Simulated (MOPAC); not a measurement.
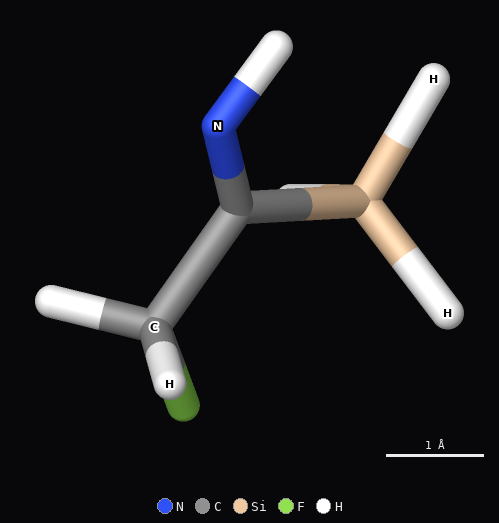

**Figure 1.** The input geometry (stick view, seen at a tilt).

**Geometry relaxation of C₂H₆FNSi**

C₂H₆FNSi, SMILES N=C([SiH3])CF, computed with PM6-D3, closed shell, dispersion D3, COSMO solvent hexane (MOPAC 23.2.5).

The geometry comes from this level: GFN2-xTB.

### Input file (job.py)
```python
from ase.calculators.mopac import MOPAC
from ase.optimize import BFGS
from ase import Atoms

atoms = Atoms(
    ['N', 'C', 'Si', 'C', 'F', 'H', 'H', 'H', 'H', 'H', 'H'],
    positions=[
        [-1.737670, -0.170980, 0.511190],
        [-0.563560, -0.066430, 0.061180],
        [1.058960, 0.248400, 1.030740],
        [-0.400440, -0.205360, -1.423070],
        [0.916160, -0.030280, -1.777950],
        [-1.816990, -0.074620, 1.521350],
        [1.616230, 1.512550, 0.563110],
        [1.944780, -0.885470, 0.790840],
        [0.667750, 0.328550, 2.441390],
        [-0.698370, -1.203230, -1.759620],
        [-0.986870, 0.546850, -1.959150],
    ],
)
mopac = MOPAC(label="job", method="PM6-D3", task="1SCF GRADIENTS EPS=1.88 PRECISE AUX(PRECISION=6) THREADS=1", charge=0)
atoms.calc = mopac
opt = BFGS(atoms, trajectory="opt.traj")
done = opt.run(fmax=0.05, steps=80)
print("converged:", done)
e = atoms.get_potential_energy()
print("energy / eV: %.6f" % e)
print("dipole (e A):", atoms.get_dipole_moment().round(4))
homo, lumo = mopac.get_homo_lumo_levels()
print(f"HOMO {homo:.3f} eV, LUMO {lumo:.3f} eV, gap {lumo - homo:.3f} eV")
print("final positions (A):")
for atom in atoms:
    print(f"{atom.symbol:2s} {atom.x:11.6f} {atom.y:11.6f} {atom.z:11.6f}")
```

Command:
```bash
export ASE_MOPAC_COMMAND="mopac PREFIX.mop > /dev/null 2>&1"
python job.py
```

### Output
```
Step          Energy          fmax
BFGS:    0        -1.215060        2.286017
BFGS:    1        -1.224232        2.443804
BFGS:    2        -1.273833        0.488214
BFGS:    3        -1.285861        0.387616
BFGS:    4        -1.298243        0.419151
BFGS:    5        -1.304225        0.224817
BFGS:    6        -1.307420        0.124557
BFGS:    7        -1.309958        0.184003
BFGS:    8        -1.311301        0.191720
BFGS:    9        -1.315934        0.130898
BFGS:   10        -1.317541        0.125043
BFGS:   11        -1.319092        0.143221
BFGS:   12        -1.320142        0.156857
BFGS:   13        -1.320808        0.089910
BFGS:   14        -1.321032        0.038753
converged: True
energy / eV: -1.321032
dipole (e A): [0.1797 0.0433 0.2983]
HOMO -9.626 eV, LUMO -0.015 eV, gap 9.610 eV
final positions (A):
N    -1.756436   -0.174426    0.506766
C    -0.545409   -0.062313    0.074183
Si    1.089373    0.253296    1.036784
C    -0.415058   -0.209430   -1.435885
F     0.895969   -0.036484   -1.814763
H    -1.933394   -0.090840    1.509457
H     1.680382    1.538089    0.594475
H     2.012031   -0.886462    0.824265
H     0.704915    0.335835    2.464267
H    -0.720811   -1.220440   -1.779463
H    -1.011583    0.553155   -1.980075
```

### Trajectory as extended XYZ (Å, eV, eV/Å), 15 frames, from step=0 to step=14
```
11
Properties=species:S:1:pos:R:3:forces:R:3 step=0 energy=-1.21506
N    -1.7377   -0.1710    0.5112   -2.0228  -0.1692   0.9119
C    -0.5636   -0.0664    0.0612    2.2400   0.2650  -0.3718
Si    1.0590    0.2484    1.0307   -0.0703  -0.0234  -0.0847
C    -0.4004   -0.2054   -1.4231    0.1390  -0.0282  -0.3350
F     0.9162   -0.0303   -1.7779    0.0577   0.0079  -0.0938
H    -1.8170   -0.0746    1.5213   -0.5575  -0.0412   0.2935
H     1.6162    1.5126    0.5631    0.2137   0.3430  -0.0428
H     1.9448   -0.8855    0.7908    0.2971  -0.2723   0.0162
H     0.6677    0.3286    2.4414   -0.0278   0.0222   0.2706
H    -0.6984   -1.2032   -1.7596   -0.0772  -0.4334  -0.2389
H    -0.9869    0.5468   -1.9591   -0.1918   0.3296  -0.3251
11
Properties=species:S:1:pos:R:3:forces:R:3 step=1 energy=-1.22423
N    -1.7666   -0.1734    0.5242    2.0638   0.1679  -0.9209
C    -0.5316   -0.0626    0.0559   -2.2469  -0.1831   0.9435
Si    1.0580    0.2481    1.0295    0.2464   0.0468   0.1502
C    -0.3985   -0.2058   -1.4279    0.0184  -0.0221  -0.1678
F     0.9170   -0.0302   -1.7793    0.1499   0.0057  -0.2343
H    -1.8250   -0.0752    1.5255   -0.4454  -0.0102   0.4473
H     1.6193    1.5174    0.5625    0.1732   0.2520  -0.0130
H     1.9490   -0.8894    0.7911    0.2344  -0.1940   0.0292
H     0.6674    0.3289    2.4453   -0.0114   0.0159   0.1838
H    -0.6995   -1.2094   -1.7630   -0.0561  -0.2887  -0.1842
H    -0.9896    0.5516   -1.9638   -0.1263   0.2099  -0.2338
11
Properties=species:S:1:pos:R:3:forces:R:3 step=2 energy=-1.27383
N    -1.7537   -0.1724    0.5185    0.3497   0.0407  -0.0229
C    -0.5455   -0.0636    0.0627   -0.3622  -0.0241   0.1500
Si    1.0598    0.2484    1.0306    0.1529   0.0266   0.0643
C    -0.3981   -0.2060   -1.4298   -0.0379  -0.0205  -0.0935
F     0.9183   -0.0301   -1.7813    0.0502  -0.0026  -0.1552
H    -1.8294   -0.0754    1.5296   -0.4441  -0.0361   0.1996
H     1.6210    1.5200    0.5623    0.1600   0.2200  -0.0032
H     1.9514   -0.8914    0.7913    0.2130  -0.1661   0.0330
H     0.6672    0.3290    2.4472    0.0014   0.0162   0.1698
H    -0.7000   -1.2124   -1.7649   -0.0180  -0.2024  -0.1533
H    -0.9909    0.5538   -1.9662   -0.0651   0.1484  -0.1885
11
Properties=species:S:1:pos:R:3:forces:R:3 step=3 energy=-1.28586
N    -1.7499   -0.1718    0.5193   -0.1476   0.0011   0.2098
C    -0.5492   -0.0637    0.0652    0.1786   0.0183  -0.0847
Si    1.0626    0.2489    1.0317    0.1270   0.0214   0.0338
C    -0.3985   -0.2064   -1.4321   -0.0667  -0.0197  -0.0700
F     0.9194   -0.0301   -1.7844   -0.0499  -0.0152  -0.1069
H    -1.8388   -0.0761    1.5340   -0.3790  -0.0411   0.0702
H     1.6244    1.5248    0.5622    0.1351   0.1571   0.0175
H     1.9559   -0.8950    0.7920    0.1715  -0.1099   0.0422
H     0.6672    0.3294    2.4509    0.0196   0.0141   0.1222
H    -0.7005   -1.2171   -1.7682    0.0139  -0.0884  -0.1101
H    -0.9925    0.5572   -1.9703   -0.0025   0.0623  -0.1241
11
Properties=species:S:1:pos:R:3:forces:R:3 step=4 energy=-1.29824
N    -1.7478   -0.1712    0.5239   -0.3306  -0.0189   0.2383
C    -0.5507   -0.0634    0.0671    0.3831   0.0310  -0.1671
Si    1.0687    0.2499    1.0337    0.0871   0.0142   0.0009
C    -0.4004   -0.2074   -1.4368   -0.1036  -0.0157  -0.0110
F     0.9193   -0.0306   -1.7904   -0.1583  -0.0295  -0.0527
H    -1.8578   -0.0778    1.5408   -0.2344  -0.0376  -0.0759
H     1.6313    1.5337    0.5625    0.0921   0.0450   0.0538
H     1.9649   -0.9015    0.7937    0.0987  -0.0089   0.0579
H     0.6676    0.3301    2.4577    0.0524   0.0097   0.0301
H    -0.7008   -1.2242   -1.7745    0.0442   0.0710  -0.0450
H    -0.9944    0.5624   -1.9778    0.0694  -0.0603  -0.0293
11
Properties=species:S:1:pos:R:3:forces:R:3 step=5 energy=-1.30422
N    -1.7479   -0.1708    0.5286   -0.1730  -0.0149   0.0778
C    -0.5496   -0.0631    0.0675    0.2145   0.0169  -0.0651
Si    1.0741    0.2508    1.0351    0.0470   0.0070  -0.0145
C    -0.4033   -0.2082   -1.4398   -0.0958  -0.0077   0.0442
F     0.9166   -0.0313   -1.7952   -0.1715  -0.0310  -0.0297
H    -1.8736   -0.0795    1.5441   -0.1185  -0.0273  -0.1220
H     1.6372    1.5399    0.5636    0.0652  -0.0269   0.0745
H     1.9722   -0.9056    0.7958    0.0523   0.0565   0.0656
H     0.6689    0.3307    2.4624    0.0739   0.0067  -0.0337
H    -0.7003   -1.2274   -1.7791    0.0342   0.1251  -0.0111
H    -0.9944    0.5645   -1.9830    0.0718  -0.1043   0.0141
11
Properties=species:S:1:pos:R:3:forces:R:3 step=6 energy=-1.30742
N    -1.7485   -0.1706    0.5310   -0.0098  -0.0088  -0.0682
C    -0.5481   -0.0629    0.0677    0.0266   0.0035   0.0443
Si    1.0779    0.2514    1.0357    0.0159   0.0015  -0.0164
C    -0.4065   -0.2088   -1.4406   -0.0595   0.0007   0.0737
F     0.9123   -0.0323   -1.7984   -0.1183  -0.0224  -0.0251
H    -1.8841   -0.0808    1.5440   -0.0530  -0.0178  -0.1113
H     1.6416    1.5428    0.5656    0.0544  -0.0541   0.0779
H     1.9771   -0.9068    0.7982    0.0341   0.0808   0.0644
H     0.6709    0.3311    2.4643    0.0812   0.0053  -0.0594
H    -0.6995   -1.2271   -1.7819   -0.0002   0.0985  -0.0002
H    -0.9933    0.5640   -1.9856    0.0285  -0.0872   0.0202
11
Properties=species:S:1:pos:R:3:forces:R:3 step=7 energy=-1.30996
N    -1.7489   -0.1707    0.5314    0.0911  -0.0052  -0.1598
C    -0.5465   -0.0626    0.0689   -0.1095  -0.0059   0.1135
Si    1.0813    0.2520    1.0359   -0.0079  -0.0023  -0.0097
C    -0.4103   -0.2093   -1.4396   -0.0044   0.0078   0.0732
F     0.9066   -0.0335   -1.8016   -0.0306  -0.0081  -0.0232
H    -1.8937   -0.0823    1.5416   -0.0122  -0.0099  -0.0836
H     1.6463    1.5439    0.5689    0.0502  -0.0577   0.0698
H     1.9818   -0.9060    0.8014    0.0292   0.0823   0.0560
H     0.6742    0.3316    2.4645    0.0788   0.0051  -0.0604
H    -0.6990   -1.2249   -1.7841   -0.0471   0.0341   0.0078
H    -0.9920    0.5617   -1.9873   -0.0375  -0.0402   0.0163
11
Properties=species:S:1:pos:R:3:forces:R:3 step=8 energy=-1.31130
N    -1.7494   -0.1710    0.5294    0.0955  -0.0053  -0.1662
C    -0.5453   -0.0624    0.0713   -0.1474  -0.0091   0.1076
Si    1.0839    0.2524    1.0357   -0.0190  -0.0032   0.0014
C    -0.4136   -0.2095   -1.4370    0.0456   0.0111   0.0392
F     0.9008   -0.0347   -1.8046    0.0548   0.0064  -0.0176
H    -1.9020   -0.0838    1.5373    0.0038  -0.0059  -0.0578
H     1.6513    1.5435    0.5732    0.0495  -0.0434   0.0527
H     1.9863   -0.9035    0.8054    0.0334   0.0654   0.0420
H     0.6788    0.3321    2.4633    0.0670   0.0059  -0.0375
H    -0.6994   -1.2220   -1.7857   -0.0872  -0.0311   0.0196
H    -0.9915    0.5588   -1.9882   -0.0959   0.0092   0.0167
11
Properties=species:S:1:pos:R:3:forces:R:3 step=9 energy=-1.31593
N    -1.7502   -0.1716    0.5256    0.0337  -0.0066  -0.1091
C    -0.5448   -0.0622    0.0742   -0.0992  -0.0085   0.0360
Si    1.0858    0.2526    1.0355   -0.0185  -0.0025   0.0106
C    -0.4158   -0.2094   -1.4340    0.0724   0.0093  -0.0175
F     0.8966   -0.0357   -1.8074    0.1031   0.0159  -0.0063
H    -1.9089   -0.0852    1.5317   -0.0030  -0.0051  -0.0361
H     1.6566    1.5420    0.5780    0.0488  -0.0199   0.0311
H     1.9908   -0.8997    0.8097    0.0405   0.0385   0.0253
H     0.6842    0.3327    2.4614    0.0484   0.0071   0.0014
H    -0.7015   -1.2196   -1.7865   -0.1042  -0.0667   0.0364
H    -0.9927    0.5560   -1.9883   -0.1219   0.0385   0.0282
11
Properties=species:S:1:pos:R:3:forces:R:3 step=10 energy=-1.31754
N    -1.7515   -0.1723    0.5205   -0.0427  -0.0086  -0.0321
C    -0.5449   -0.0621    0.0769   -0.0120  -0.0044  -0.0554
Si    1.0871    0.2528    1.0355   -0.0139  -0.0012   0.0121
C    -0.4165   -0.2092   -1.4317    0.0637   0.0017  -0.0707
F     0.8944   -0.0363   -1.8100    0.1045   0.0179   0.0074
H    -1.9154   -0.0867    1.5256   -0.0155  -0.0056  -0.0247
H     1.6624    1.5403    0.5832    0.0447   0.0027   0.0100
H     1.9957   -0.8955    0.8142    0.0444   0.0111   0.0088
H     0.6902    0.3333    2.4597    0.0265   0.0081   0.0435
H    -0.7054   -1.2184   -1.7863   -0.0917  -0.0634   0.0540
H    -0.9961    0.5540   -1.9877   -0.1080   0.0417   0.0472
11
Properties=species:S:1:pos:R:3:forces:R:3 step=11 energy=-1.31909
N    -1.7535   -0.1732    0.5148   -0.0865  -0.0077   0.0296
C    -0.5454   -0.0621    0.0785    0.0658  -0.0005  -0.1272
Si    1.0882    0.2530    1.0356   -0.0078   0.0002   0.0091
C    -0.4161   -0.2090   -1.4310    0.0292  -0.0066  -0.0958
F     0.8941   -0.0366   -1.8124    0.0607   0.0122   0.0189
H    -1.9222   -0.0883    1.5191   -0.0246  -0.0067  -0.0213
H     1.6691    1.5386    0.5885    0.0346   0.0182  -0.0081
H     2.0014   -0.8911    0.8189    0.0403  -0.0106  -0.0059
H     0.6966    0.3342    2.4590    0.0043   0.0081   0.0754
H    -0.7109   -1.2184   -1.7851   -0.0542  -0.0328   0.0632
H    -1.0015    0.5528   -1.9861   -0.0619   0.0263   0.0620
11
Properties=species:S:1:pos:R:3:forces:R:3 step=12 energy=-1.32014
N    -1.7554   -0.1740    0.5101   -0.0680  -0.0040   0.0428
C    -0.5458   -0.0622    0.0780    0.0879   0.0019  -0.1299
Si    1.0889    0.2531    1.0360   -0.0036   0.0010   0.0063
C    -0.4152   -0.2090   -1.4322   -0.0125  -0.0105  -0.0760
F     0.8952   -0.0366   -1.8141    0.0009   0.0023   0.0198
H    -1.9282   -0.0896    1.5138   -0.0201  -0.0065  -0.0244
H     1.6752    1.5377    0.5925    0.0199   0.0195  -0.0177
H     2.0070   -0.8878    0.8225    0.0269  -0.0179  -0.0146
H     0.7019    0.3350    2.4600   -0.0109   0.0064   0.0801
H    -0.7165   -1.2192   -1.7829   -0.0107   0.0000   0.0551
H    -1.0071    0.5525   -1.9837   -0.0099   0.0077   0.0584
11
Properties=species:S:1:pos:R:3:forces:R:3 step=13 energy=-1.32081
N    -1.7565   -0.1744    0.5076   -0.0148  -0.0001   0.0140
C    -0.5458   -0.0623    0.0760    0.0571   0.0030  -0.0694
Si    1.0893    0.2532    1.0364   -0.0012   0.0011   0.0077
C    -0.4147   -0.2092   -1.4344   -0.0314  -0.0085  -0.0309
F     0.8961   -0.0365   -1.8147   -0.0369  -0.0053   0.0096
H    -1.9321   -0.0905    1.5107   -0.0054  -0.0046  -0.0269
H     1.6791    1.5377    0.5944    0.0065   0.0100  -0.0175
H     2.0106   -0.8865    0.8241    0.0108  -0.0118  -0.0157
H     0.7045    0.3356    2.4622   -0.0152   0.0037   0.0588
H    -0.7199   -1.2201   -1.7808    0.0141   0.0104   0.0336
H    -1.0106    0.5528   -1.9814    0.0167   0.0021   0.0367
11
Properties=species:S:1:pos:R:3:forces:R:3 step=14 energy=-1.32103
N    -1.7564   -0.1744    0.5068    0.0210   0.0014  -0.0156
C    -0.5454   -0.0623    0.0742    0.0194   0.0032  -0.0074
Si    1.0894    0.2533    1.0368    0.0009   0.0014   0.0127
C    -0.4151   -0.2094   -1.4359   -0.0262  -0.0040   0.0021
F     0.8960   -0.0365   -1.8148   -0.0380  -0.0070  -0.0033
H    -1.9334   -0.0908    1.5095    0.0063  -0.0027  -0.0253
H     1.6804    1.5381    0.5945   -0.0007   0.0002  -0.0130
H     2.0120   -0.8865    0.8243    0.0004  -0.0029  -0.0129
H     0.7049    0.3358    2.4643   -0.0125   0.0016   0.0331
H    -0.7208   -1.2204   -1.7795    0.0150   0.0009   0.0148
H    -1.0116    0.5532   -1.9801    0.0144   0.0081   0.0147
```

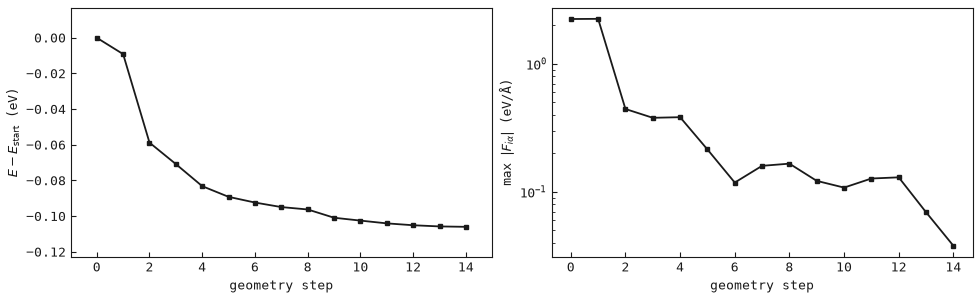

**Figure 2.** Progress of the relaxation, step by step (steps are counted from 0).

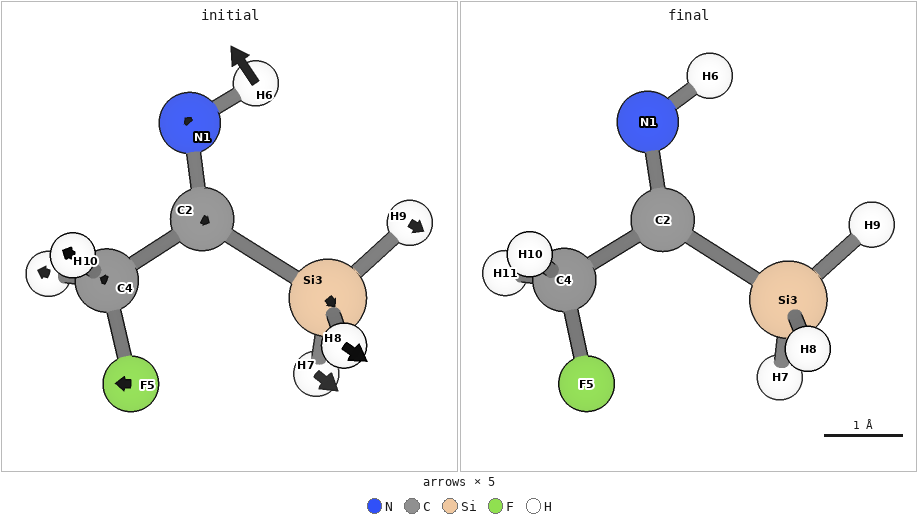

**Figure 3.** Before (left) and after (right) the relaxation, at one scale (ball-and-stick view, seen at a tilt). The black arrows give the displacements, magnified 5 times. H6 moves most after the best rigid fit: 0.12 Å. By element the largest moves are H 0.12 Å, F 0.04 Å, Si 0.03 Å, C 0.02 Å, N 0.02 Å. Distances before and after: N1–C2 1.262 → 1.291 Å, Si3–H7 1.459 → 1.482 Å, C2–C4 1.500 → 1.523 Å, C4–H10 1.094 → 1.111 Å. Among the angles that change: C2–N1–H6 114.7° → 119.0°, N1–C2–C4 116.5° → 113.8°. Over 14 geometry steps the energy falls by 0.106 eV. The largest force component goes from 2.2 to 0.038 eV/Å. (Atoms are counted from 1 in the order of the input.)

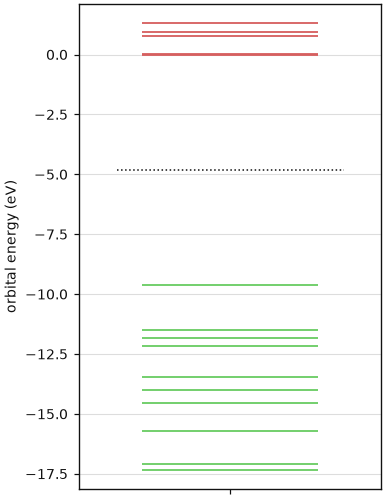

**Figure 4.** Orbital energies near the frontier; the dotted line parts filled from empty levels, and levels within 0.02 eV of each other stand side by side. Highest filled −9.63 eV, lowest empty −0.02 eV, 9.61 eV apart.

### Summary

- outcome: converged
- total energy: −38.566455 hartree
- dispersion energy: −0.003194 hartree
- heat of formation: −30.46 kcal/mol
- basis functions: 31
- largest force: 0.039 eV/Å
- HOMO: −9.63 eV
- LUMO: −0.01 eV
- dipole moment: 1.69 D
- hardware: 1 thread of Arm Neoverse V1, 24 GiB of memory available, shared host
- wall time: 1.2 s
- peak memory: 0.08 GiB

Settings chosen away from the usual ones: keyword. MOPAC's energies along a path are heats of formation.
